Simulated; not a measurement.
# C3H8Mg (SMILES C[CH2][Mg][CH3]): B3LYP/6-31G(d) (Cartesian functions)

Aim: the vertical singlet–triplet gap of C3H8Mg at B3LYP/6-31G* (Cartesian functions), from 2 runs. 

Program for the calculation: unnamed code.

21 further runs of the same task are left out: 21 set aside as unsound or not needed. Runs told in other sessions of the task aren't counted.

## (1) The structure to begin with

C3H8Mg: 12 atoms, total charge 0, spin state singlet. SMILES: `C[CH2][Mg][CH3]`. The shape is that of a PBE0-D4/def2-TZVP optimisation.

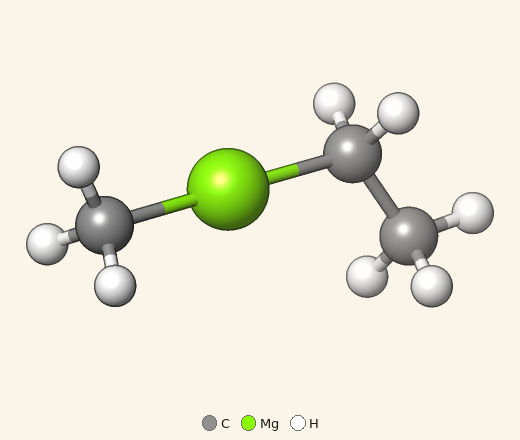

The structure, seen from a chosen angle (carbon grey, magnesium green, hydrogen white).

## (2) The energy at B3LYP/6-31G(d) (Cartesian functions)

The input, molecule.yaml:

```yaml
crystal:
  periodic: [false, false, false]
  atoms:
    - {symbol: C, position_ang: [-1.336700, 1.586500, 0.777600]}
    - {symbol: C, position_ang: [-0.717300, 0.251700, 1.200200]}
    - {symbol: Mg, position_ang: [0.528300, -0.687400, -0.211500]}
    - {symbol: C, position_ang: [1.761900, -1.612600, -1.620900]}
    - {symbol: H, position_ang: [-1.960800, 1.485400, -0.116300]}
    - {symbol: H, position_ang: [-1.975000, 2.023900, 1.555300]}
    - {symbol: H, position_ang: [-0.575100, 2.336800, 0.542000]}
    - {symbol: H, position_ang: [-0.142400, 0.392400, 2.125100]}
    - {symbol: H, position_ang: [-1.515500, -0.451000, 1.473700]}
    - {symbol: H, position_ang: [2.447900, -0.901300, -2.093100]}
    - {symbol: H, position_ang: [1.184000, -2.079900, -2.425500]}
    - {symbol: H, position_ang: [2.377900, -2.399600, -1.172600]}
basis:
  gaussian:
    orbitals: "6-31G*"
hamiltonian:
  xc: {name: B3LYP}
accuracy: high
output: {orbitals: {seedname: orbitals}}
```

Command:

```sh
$ dft run molecule.yaml --threads 1 --pin off --max-ram 2610MiB --events-out events.jsonl --progress --plain --runs-dir runs
```

Standard output:

```text
Warning: RAYON_NUM_THREADS=1 ignored (pool sized by the plan → 1); use --threads N
Functional definition: B3LYP
  name "B3LYP"
  parameter a0 = 0.2
  parameter ax = 0.72
  parameter ac = 0.81
  exchange = (1 - a0 - ax)*slater_x + ax*b88_x + a0*exact_x
  correlation = (1 - ac)*vwn_rpa_c + ac*lyp_c
1892 factors; integrals over basis functions are off by at most 1.4e-8 eV
mean field evaluation 1: about -8672.9050 eV, gradient 7.1e1 eV
mean field evaluation 2: about -8661.5337 eV, gradient 9.2e1 eV
mean field evaluation 4: about -8685.5922 eV, gradient 4.7e0 eV
mean field evaluation 8: about -8685.8058 eV, gradient 1.1e-1 eV
mean field evaluation 16: about -8685.8058 eV, gradient 1.4e-5 eV
mean field -8685.80583997 eV, -319.1974771683 hartree, gradient 7.4e-8 eV, S^2 0.000000; 0 other end points of the search recorded, 0 dependent functions left out
reference -8685.80588839 eV, -319.1974789478 hartree; 19, 19 occupied and 61, 61 virtual orbitals, 1892 factors
Total energy: -8685.80588839 eV, -319.1974789478 hartree
```

Run time: 8.4 s. Hardware: 1 thread of Arm Neoverse V1, shared host; peak memory 0.27 GiB.

## (3) The triplet

The input, run.yaml:

```yaml
crystal:
  periodic: [false, false, false]
  atoms:
    - {symbol: C, position_ang: [-1.336700, 1.586500, 0.777600]}
    - {symbol: C, position_ang: [-0.717300, 0.251700, 1.200200]}
    - {symbol: Mg, position_ang: [0.528300, -0.687400, -0.211500]}
    - {symbol: C, position_ang: [1.761900, -1.612600, -1.620900]}
    - {symbol: H, position_ang: [-1.960800, 1.485400, -0.116300]}
    - {symbol: H, position_ang: [-1.975000, 2.023900, 1.555300]}
    - {symbol: H, position_ang: [-0.575100, 2.336800, 0.542000]}
    - {symbol: H, position_ang: [-0.142400, 0.392400, 2.125100]}
    - {symbol: H, position_ang: [-1.515500, -0.451000, 1.473700]}
    - {symbol: H, position_ang: [2.447900, -0.901300, -2.093100]}
    - {symbol: H, position_ang: [1.184000, -2.079900, -2.425500]}
    - {symbol: H, position_ang: [2.377900, -2.399600, -1.172600]}
basis:
  gaussian:
    orbitals: "6-31G*"
hamiltonian:
  xc: {name: B3LYP}
output: {orbitals: {seedname: orbitals}}
accuracy: high
magnetization:
  spin_polarized: true
  initial_magnetization: 2
```

Command:

```sh
$ dft run run.yaml --threads 1 --pin off --max-ram 2610MiB --events-out events.jsonl --progress --plain --runs-dir runs
```

Standard output:

```text
Warning: RAYON_NUM_THREADS=1 ignored (pool sized by the plan → 1); use --threads N
[... 7 set-up lines as earlier in the session ...]
1892 factors; integrals over basis functions are off by at most 1.4e-8 eV
mean field evaluation 1: about -8672.4163 eV, gradient 4.3e1 eV
mean field evaluation 2: about -8658.3701 eV, gradient 5.6e1 eV
mean field evaluation 4: about -8681.4683 eV, gradient 7.9e0 eV
mean field evaluation 8: about -8681.9938 eV, gradient 1.1e0 eV
mean field evaluation 16: about -8682.0019 eV, gradient 2.6e-3 eV
mean field evaluation 32: about -8682.0019 eV, gradient 9.5e-8 eV
mean field -8682.00187997 eV, -319.0576842168 hartree, gradient 9.5e-8 eV, S^2 2.005198; 6 other end points of the search recorded, 0 dependent functions left out
reference -8682.00192884 eV, -319.0576860128 hartree; 20, 18 occupied and 60, 62 virtual orbitals, 1892 factors
Total energy: -8682.00192884 eV, -319.0576860128 hartree
```

Wall time 28 s (1 thread of Arm Neoverse V1, shared host); peak memory 0.4 GiB.

## (4) Outcome

At B3LYP/6-31G* (Cartesian functions):

```
                                        quantity          value
                           singlet: total energy  -319.19748 Eh
                            singlet: HOMO energy       -5.66 eV
                            singlet: LUMO energy       -0.36 eV
                          singlet: HOMO–LUMO gap        5.30 eV
                           triplet: total energy  -319.05769 Eh
     triplet: HOMO energy (highest over α and β)       -2.32 eV
                                   triplet: ⟨S²⟩          2.005
vertical energy of the triplet above the singlet       3.804 eV
```

At this shape the triplet lies 3.80 eV (88 kcal/mol) above the singlet.
